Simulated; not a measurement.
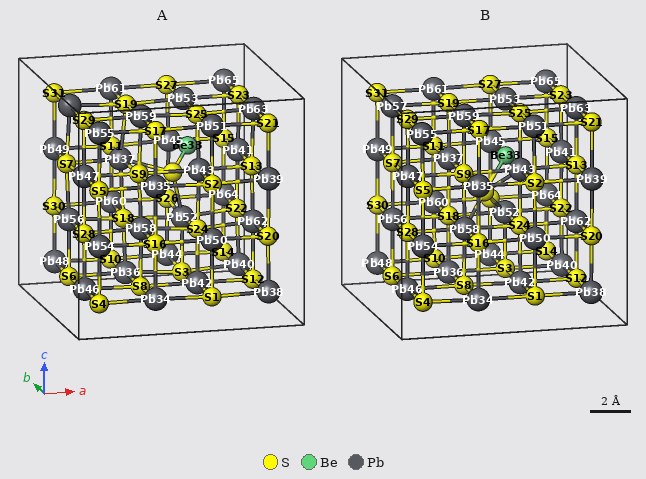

Two geometries of a defect cell of composition S₃₂BePb₃₂, drawn at one scale. One is the start of a relaxation, the other its converged end. The picture is a ball-and-stick view of the cell of the calculation (origin shifted), seen slightly off an axis.

The calculation used DFT, PBEsol, PAW, plane waves. Set-up: plane-wave cutoff 420 eV; k-point mesh 1 × 1 × 1; mesh shifted by (0.25, 0.25, 0.25); no spin polarisation; atoms relaxed in a fixed cell; force threshold 0.03 eV/Å; at most 80 steps.

> Which geometry has the lower energy?

Structure A is the relaxed one. The atoms of the start lie slightly off their symmetric places, so part of the fall in energy undoes that. The largest move is that of an S atom, 1.37 Å along [1 1 1]. Largest moves by element: S 1.37 Å, Be 0.69 Å, Pb 0.29 Å. The cell doesn't change. Some distances before and after: Pb–S 2.534 → 3.893 Å, S–S 2.528 → 3.469 Å, S–S 2.563 → 3.468 Å, S–S 2.586 → 3.469 Å. Bonds break, among them: Pb–S (2.53 → 3.89 Å). Among the angles between lasting bonds that change: Be–S–Pb 70.6° → 104.2°, Be–S–Pb 71.5° → 104.0°, S–Pb–S 125.0° → 157.0°. Over 8 accepted moves (9 points after the start) the energy falls by 4.795 eV per cell of the calculation. Largest force component: 2.4 eV/Å at the start, 0.027 eV/Å at the end. 1 step only repeated the SCF at the same geometry. Cost: 18 s on 1 × NVIDIA H100 80GB HBM3 with 4 threads of AMD EPYC 7R13 Processor, peak memory 1.6 GiB.
